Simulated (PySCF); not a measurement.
# CH2Se: NMR shieldings, spin-spin couplings, relativistic core levels

What do calculations give for the NMR shieldings, spin-spin couplings, relativistic core levels of CH2Se (`C=[Se]`)?

Computed with PySCF 2.14.0 and routines of our own; the level stands in each step. Atoms count from 0.

### Step 1. The starting structure

4 atoms, charge 0, multiplicity 1; geometry from: GFN2-xTB.

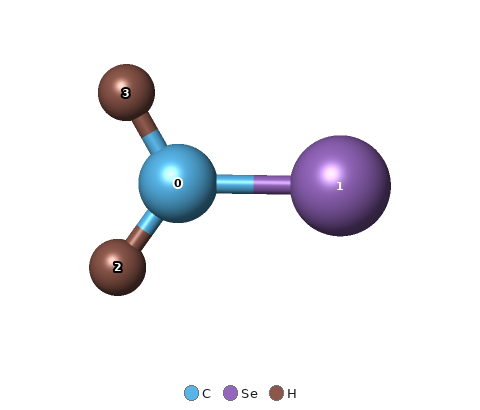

The starting geometry (carbon blue, selenium purple, hydrogen brown).

### Step 2. Geometry optimisation at PBE0-D3(BJ)/def2-SVP

What the job is given:

```
{"job": {"xc": "PBE0", "basis": "def2-SVP", "d3": "d3bj", "grid": 1, "maxiter": 30, "shake": 0.01, "kind": "geom"}, "charge": 0, "multiplicity": 1}
C     -0.123210    -0.000950     0.005250
Se     1.565320    -0.254780    -0.080920
H     -0.878390    -0.783390    -0.106790
H     -0.525730     1.013760     0.149450
```

Started as:

```bash
$ OMP_NUM_THREADS=1 python heavy_run.py task.json out
```

The driver reads the jobs from task.json and runs them one after another.

The program printed:

```text
step   0  E = -2440.15970637  max force = 0.024248
step   1  E = -2440.16061188  max force = 0.006156
step   2  E = -2440.16052644  max force = 0.005136
step   3  E = -2440.16066975  max force = 0.001249
step   4  E = -2440.16067911  max force = 0.000861
step   5  E = -2440.16068326  max force = 0.000185
optimisation converged
```

Run time: 5.1 s. Hardware: 1 thread of Arm Neoverse V1, shared host; peak memory 0.27 GiB.

Relaxation path: (the energy doesn't fall at every step)

```
step  energy from step 0 (eV)  largest force component (eV/Å)
   0                   0.0000                          1.2469
   1                  -0.0246                          0.3166
   2                  -0.0223                          0.2641
   3                  -0.0262                          0.0642
   4                  -0.0265                          0.0443
   5                  -0.0266                          0.0095
```

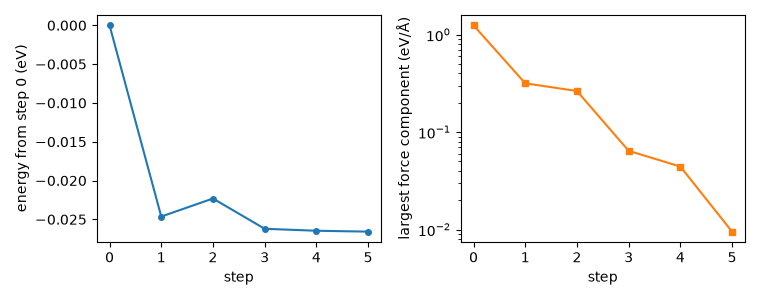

Energy and largest force along the relaxation.

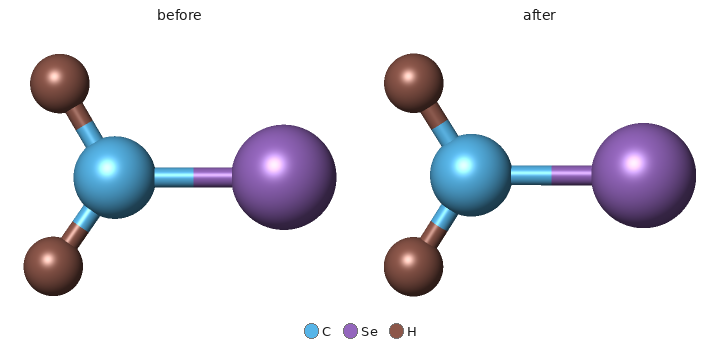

The geometry before (left) and after (right).

Close pairs (by a distance rule), those that changed most:

```
  bond  before (Å)  after (Å)  change (Å)
C0–Se1       1.710      1.742      +0.032
 C0–H2       1.093      1.098      +0.005
 C0–H3       1.101      1.098      -0.003
```

The final coordinates are the input of the step that follows.

```
                         at the end point                  value
  point group (found at 0.08 Å tolerance)                    C2v
rotational constants (GHz, main isotopes)  289.4, 12.530, 12.010
                        dipole moment (D)                   1.44
```

### Step 3. NMR shieldings: PBE0/pcJ-1 Se:dyall-v2z, spin–orbit

What the job is given:

```
{"job": {"kind": "hnmr", "xc": "PBE0", "basis": {"default": "pcJ-1", "Se": "dyall-v2z"}, "rel": "so"}, "charge": 0, "multiplicity": 1}
C     -0.051588     0.047313    -0.014692
Se     1.667448    -0.215807    -0.114110
H     -0.777085    -0.758951    -0.188035
H     -0.476529     1.030913     0.226730
```

With the program's defaults for keys left out, this is: PBE0/pcJ-1 Se:dyall-v2z GIAO NMR shielding, X2C with spin-orbit coupling, screened-nuclear two-electron part, Gaussian nuclei, gas phase.

The program printed:

```text
spin-free SCF
coarse grid: 17456 points
cycle   1  E = -2468.8549881827  dE = -7.193e-03  |g| = 2.477e-01  |ddm| = 1.778e+00
cycle   2  E = -2468.8283903408  dE =  2.660e-02  |g| = 3.471e-01  |ddm| = 5.837e-01
cycle   3  E = -2468.8627248799  dE = -3.433e-02  |g| = 1.308e-01  |ddm| = 4.298e-01
cycle   4  E = -2468.8664057757  dE = -3.681e-03  |g| = 1.888e-02  |ddm| = 7.610e-02
cycle   5  E = -2468.8665005313  dE = -9.476e-05  |g| = 2.418e-03  |ddm| = 2.295e-02
cycle   6  E = -2468.8665006750  dE = -1.437e-07  |g| = 1.381e-03  |ddm| = 1.801e-03
final grid: 35032 points
cycle   7  E = -2468.8666289019  dE =  9.298e-07  |g| = 2.304e-03  |ddm| = 2.609e-03
cycle   8  E = -2468.8666233462  dE =  5.556e-06  |g| = 4.811e-03  |ddm| = 5.658e-03
cycle   9  E = -2468.8666302202  dE = -6.874e-06  |g| = 6.897e-04  |ddm| = 4.281e-03
cycle  10  E = -2468.8666302614  dE = -4.121e-08  |g| = 6.923e-05  |ddm| = 3.502e-04
cycle  11  E = -2468.8666302616  dE = -1.755e-10  |g| = 1.663e-05  |ddm| = 3.372e-05
converged SCF energy = -2468.8666302616
two-component SCF
cycle   1  E = -2468.8112947943  dE = -2.469e+03  |FDS-SDF| = 1.945e+01
cycle   2  E = -2468.9309393931  dE = -1.196e-01  |FDS-SDF| = 8.773e-02
cycle   3  E = -2468.9311209375  dE = -1.815e-04  |FDS-SDF| = 4.993e-03
cycle   4  E = -2468.9311704076  dE = -4.947e-05  |FDS-SDF| = 3.067e-03
cycle   5  E = -2468.9311899079  dE = -1.950e-05  |FDS-SDF| = 2.450e-03
cycle   6  E = -2468.9312088565  dE = -1.895e-05  |FDS-SDF| = 1.173e-03
cycle   7  E = -2468.9312124448  dE = -3.588e-06  |FDS-SDF| = 8.389e-04
cycle   8  E = -2468.9312135808  dE = -1.136e-06  |FDS-SDF| = 1.342e-04
cycle   9  E = -2468.9312136276  dE = -4.675e-08  |FDS-SDF| = 3.102e-05
cycle  10  E = -2468.9312136280  dE = -4.775e-10  |FDS-SDF| = 7.556e-06
converged, E = -2468.9312136280

Field gradients (au) and densities at the nuclei (bohr^-3)
atom        Vxx        Vyy        Vzz        centre      nuclear mean
  0 C     -0.1794    -0.3046     0.4839        126.022        126.020
  1 Se     2.1625     4.9637    -7.1261      36604.037      36555.788
  2 H     -0.1416    -0.1430     0.2846          0.467          0.467
  3 H     -0.1416    -0.1431     0.2847          0.467          0.467
without picture change
  1 Se                          -7.3558                     58352.768

Core orbital energies (eV)
atom   shell        mean    spread
  1 Se 1s       -12550.908   0.000
  1 Se 2s        -1627.202   0.000
  1 Se 3s         -221.796   0.000
  1 Se 4s          -20.290   0.000
  1 Se 2p1/2     -1457.948   0.000
  1 Se 2p3/2     -1416.324   0.069
  1 Se 3p1/2      -163.526   0.000
  1 Se 3p3/2      -157.554   0.241
  1 Se 3d3/2       -57.141   0.287
  1 Se 3d5/2       -56.237   0.360

vertical triplet (scalar unrestricted SCF): 1.365 eV

Shielding tensors (ppm)
atom      isotropic    diamagn.    paramagn.     s11        s22        s33       span
  0 C       -89.34      254.71     -344.05    -296.62    -128.98     157.58     454.19
  1 Se    -1302.41     2873.86    -4176.27   -6258.17     321.58    2029.36    8287.53
  2 H         8.55       29.07      -20.52      -5.86       6.81      24.69      30.55
  3 H         8.53       29.02      -20.48      -5.88       6.82      24.67      30.55
```

Wall time 26 s (1 thread of Arm Neoverse V1, shared host); peak memory 0.7 GiB.

In short:

```
                       quantity       value
energy from spin-orbit coupling  -0.0646 Eh
```

The fields below are evaluated on a grid from the run's orbitals.

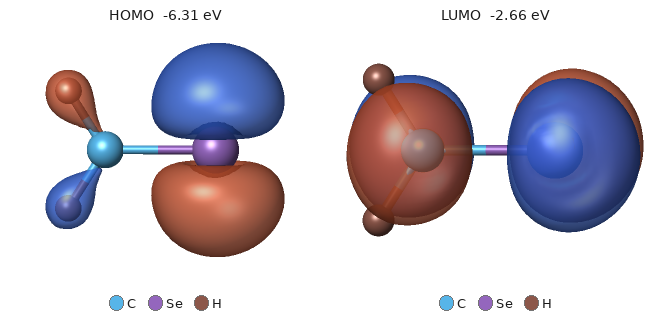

PBE0/dyall-v2z+pcJ-1 orbitals near the gap, drawn at the value that encloses 70 % of each; the two colours are the two signs.

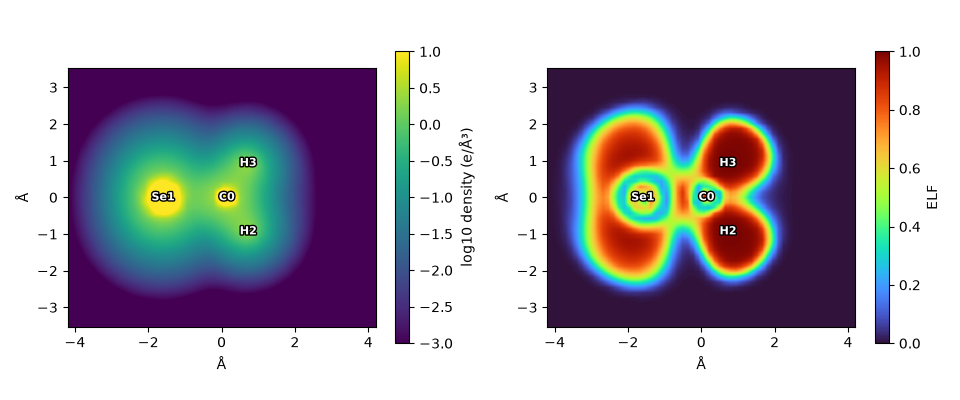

Density (left) and ELF (right) in a plane through or near 4 of the atoms.

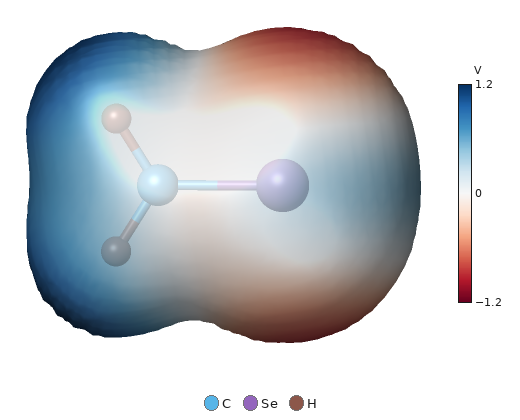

The potential that a unit positive charge feels on the 0.002 e/bohr³ surface, from -0.88 V near Se1 to 1.20 V near H2.

### Step 4. Spin-spin couplings: PBE0/pcJ-1 Se:dyall-v2z, spin–orbit

What the job is given:

```
{"job": {"kind": "hj", "xc": "PBE0", "basis": {"default": "pcJ-1", "Se": "dyall-v2z"}, "rel": "so", "atoms": [1]}, "charge": 0, "multiplicity": 1}
C     -0.051588     0.047313    -0.014692
Se     1.667448    -0.215807    -0.114110
H     -0.777085    -0.758951    -0.188035
H     -0.476529     1.030913     0.226730
```

Method: PBE0/pcJ-1 Se:dyall-v2z indirect spin-spin coupling, X2C with spin-orbit coupling, screened-nuclear two-electron part, Gaussian nuclei, gas phase.

The program printed:

```text
spin-free SCF
coarse grid: 17456 points
cycle   1  E = -2468.8549881827  dE = -7.193e-03  |g| = 2.477e-01  |ddm| = 1.778e+00
cycle   2  E = -2468.8283903408  dE =  2.660e-02  |g| = 3.471e-01  |ddm| = 5.837e-01
cycle   3  E = -2468.8627248799  dE = -3.433e-02  |g| = 1.308e-01  |ddm| = 4.298e-01
cycle   4  E = -2468.8664057757  dE = -3.681e-03  |g| = 1.888e-02  |ddm| = 7.610e-02
cycle   5  E = -2468.8665005313  dE = -9.476e-05  |g| = 2.418e-03  |ddm| = 2.295e-02
cycle   6  E = -2468.8665006750  dE = -1.437e-07  |g| = 1.381e-03  |ddm| = 1.801e-03
final grid: 35032 points
cycle   7  E = -2468.8666289019  dE =  9.298e-07  |g| = 2.304e-03  |ddm| = 2.609e-03
cycle   8  E = -2468.8666233462  dE =  5.556e-06  |g| = 4.811e-03  |ddm| = 5.658e-03
cycle   9  E = -2468.8666302202  dE = -6.874e-06  |g| = 6.897e-04  |ddm| = 4.281e-03
cycle  10  E = -2468.8666302614  dE = -4.121e-08  |g| = 6.923e-05  |ddm| = 3.502e-04
cycle  11  E = -2468.8666302616  dE = -1.755e-10  |g| = 1.663e-05  |ddm| = 3.372e-05
converged SCF energy = -2468.8666302616
two-component SCF
cycle   1  E = -2468.8112947943  dE = -2.469e+03  |FDS-SDF| = 1.945e+01
cycle   2  E = -2468.9309393931  dE = -1.196e-01  |FDS-SDF| = 8.773e-02
cycle   3  E = -2468.9311209375  dE = -1.815e-04  |FDS-SDF| = 4.993e-03
cycle   4  E = -2468.9311704076  dE = -4.947e-05  |FDS-SDF| = 3.067e-03
cycle   5  E = -2468.9311899079  dE = -1.950e-05  |FDS-SDF| = 2.450e-03
cycle   6  E = -2468.9312088565  dE = -1.895e-05  |FDS-SDF| = 1.173e-03
cycle   7  E = -2468.9312124448  dE = -3.588e-06  |FDS-SDF| = 8.389e-04
cycle   8  E = -2468.9312135808  dE = -1.136e-06  |FDS-SDF| = 1.342e-04
cycle   9  E = -2468.9312136276  dE = -4.675e-08  |FDS-SDF| = 3.102e-05
cycle  10  E = -2468.9312136280  dE = -4.775e-10  |FDS-SDF| = 7.556e-06
converged, E = -2468.9312136280

Indirect spin-spin couplings
  i        j     bonds      J/Hz   K/1e19 T2/J   anisotropy/Hz
  1  77Se   0  13C    1     -256.48     -443.15      -379.1
  1  77Se   2   1H    2      -22.33       -9.70        51.4
  1  77Se   3   1H    2      -22.17       -9.63        51.3
```

Run time: 19 s. Hardware: 1 thread of Arm Neoverse V1, shared host; peak memory 0.57 GiB.

In short:

```
                       quantity       value
energy from spin-orbit coupling  -0.0646 Eh
```

### Step 5. Relativistic core levels: PBE0/pcJ-1 Se:dyall-v2z, spin–orbit

What the job is given:

```
{"job": {"kind": "hxps", "xc": "PBE0", "basis": {"default": "pcJ-1", "Se": "dyall-v2z"}, "rel": "so", "holes": [[1, "3d"]]}, "charge": 0, "multiplicity": 1}
C     -0.051588     0.047313    -0.014692
Se     1.667448    -0.215807    -0.114110
H     -0.777085    -0.758951    -0.188035
H     -0.476529     1.030913     0.226730
```

Method: PBE0/pcJ-1 Se:dyall-v2z core ionisation, delta-SCF with one localised hole, X2C with spin-orbit coupling, screened-nuclear two-electron part, Gaussian nuclei, gas phase.

The program printed:

```text
spin-free SCF
coarse grid: 17456 points
cycle   1  E = -2468.8549881827  dE = -7.193e-03  |g| = 2.477e-01  |ddm| = 1.778e+00
cycle   2  E = -2468.8283903408  dE =  2.660e-02  |g| = 3.471e-01  |ddm| = 5.837e-01
cycle   3  E = -2468.8627248799  dE = -3.433e-02  |g| = 1.308e-01  |ddm| = 4.298e-01
cycle   4  E = -2468.8664057757  dE = -3.681e-03  |g| = 1.888e-02  |ddm| = 7.610e-02
cycle   5  E = -2468.8665005313  dE = -9.476e-05  |g| = 2.418e-03  |ddm| = 2.295e-02
cycle   6  E = -2468.8665006750  dE = -1.437e-07  |g| = 1.381e-03  |ddm| = 1.801e-03
final grid: 35032 points
cycle   7  E = -2468.8666289019  dE =  9.298e-07  |g| = 2.304e-03  |ddm| = 2.609e-03
cycle   8  E = -2468.8666233462  dE =  5.556e-06  |g| = 4.811e-03  |ddm| = 5.658e-03
cycle   9  E = -2468.8666302202  dE = -6.874e-06  |g| = 6.897e-04  |ddm| = 4.281e-03
cycle  10  E = -2468.8666302614  dE = -4.121e-08  |g| = 6.923e-05  |ddm| = 3.502e-04
cycle  11  E = -2468.8666302616  dE = -1.755e-10  |g| = 1.663e-05  |ddm| = 3.372e-05
converged SCF energy = -2468.8666302616
two-component SCF
cycle   1  E = -2468.8112947943  dE = -2.469e+03  |FDS-SDF| = 1.945e+01
cycle   2  E = -2468.9309393931  dE = -1.196e-01  |FDS-SDF| = 8.773e-02
cycle   3  E = -2468.9311209375  dE = -1.815e-04  |FDS-SDF| = 4.993e-03
cycle   4  E = -2468.9311704076  dE = -4.947e-05  |FDS-SDF| = 3.067e-03
cycle   5  E = -2468.9311899079  dE = -1.950e-05  |FDS-SDF| = 2.450e-03
cycle   6  E = -2468.9312088565  dE = -1.895e-05  |FDS-SDF| = 1.173e-03
cycle   7  E = -2468.9312124448  dE = -3.588e-06  |FDS-SDF| = 8.389e-04
cycle   8  E = -2468.9312135808  dE = -1.136e-06  |FDS-SDF| = 1.342e-04
cycle   9  E = -2468.9312136276  dE = -4.675e-08  |FDS-SDF| = 3.102e-05
cycle  10  E = -2468.9312136280  dE = -4.775e-10  |FDS-SDF| = 7.556e-06
converged, E = -2468.9312136280

Field gradients (au) and densities at the nuclei (bohr^-3)
atom        Vxx        Vyy        Vzz        centre      nuclear mean
  0 C     -0.1794    -0.3046     0.4839        126.022        126.020
  1 Se     2.1625     4.9637    -7.1261      36604.037      36555.788
  2 H     -0.1416    -0.1430     0.2846          0.467          0.467
  3 H     -0.1416    -0.1431     0.2847          0.467          0.467
without picture change
  1 Se                          -7.3558                     58352.768

Core orbital energies (eV)
atom   shell        mean    spread
  1 Se 1s       -12550.908   0.000
  1 Se 2s        -1627.202   0.000
  1 Se 3s         -221.796   0.000
  1 Se 4s          -20.290   0.000
  1 Se 2p1/2     -1457.948   0.000
  1 Se 2p3/2     -1416.324   0.069
  1 Se 3p1/2      -163.526   0.000
  1 Se 3p3/2      -157.554   0.241
  1 Se 3d3/2       -57.141   0.287
  1 Se 3d5/2       -56.237   0.360

hole in 3d5/2 of atom 1
cycle   1  E = -2466.3321863393  dE = -2.466e+03  |FDS-SDF| = 2.070e+00
cycle   2  E = -2466.3550148184  dE = -2.283e-02  |FDS-SDF| = 2.249e+00
cycle   3  E = -2466.6596396406  dE = -3.046e-01  |FDS-SDF| = 2.027e-01
cycle   4  E = -2466.6622211861  dE = -2.582e-03  |FDS-SDF| = 1.599e-01
cycle   5  E = -2466.6689686842  dE = -6.747e-03  |FDS-SDF| = 8.270e-03
cycle   6  E = -2466.6689955131  dE = -2.683e-05  |FDS-SDF| = 3.735e-03
cycle   7  E = -2466.6690007285  dE = -5.215e-06  |FDS-SDF| = 8.393e-04
cycle   8  E = -2466.6690015619  dE = -8.335e-07  |FDS-SDF| = 3.003e-04
cycle   9  E = -2466.6690017935  dE = -2.316e-07  |FDS-SDF| = 1.983e-04
cycle  10  E = -2466.6690019399  dE = -1.464e-07  |FDS-SDF| = 1.147e-04
cycle  11  E = -2466.6690020062  dE = -6.632e-08  |FDS-SDF| = 5.404e-05
converged, E = -2466.6690020062

Core binding energies (eV)
atom   line    delta-SCF   -orbital   splitting
  1 Se 3d5/2      61.669      56.24     0.903
```

Wall time 14 s (1 thread of Arm Neoverse V1, shared host); peak memory 0.58 GiB.

In short:

```
                       quantity       value
energy from spin-orbit coupling  -0.0646 Eh
```

[end of part 1 of 2]
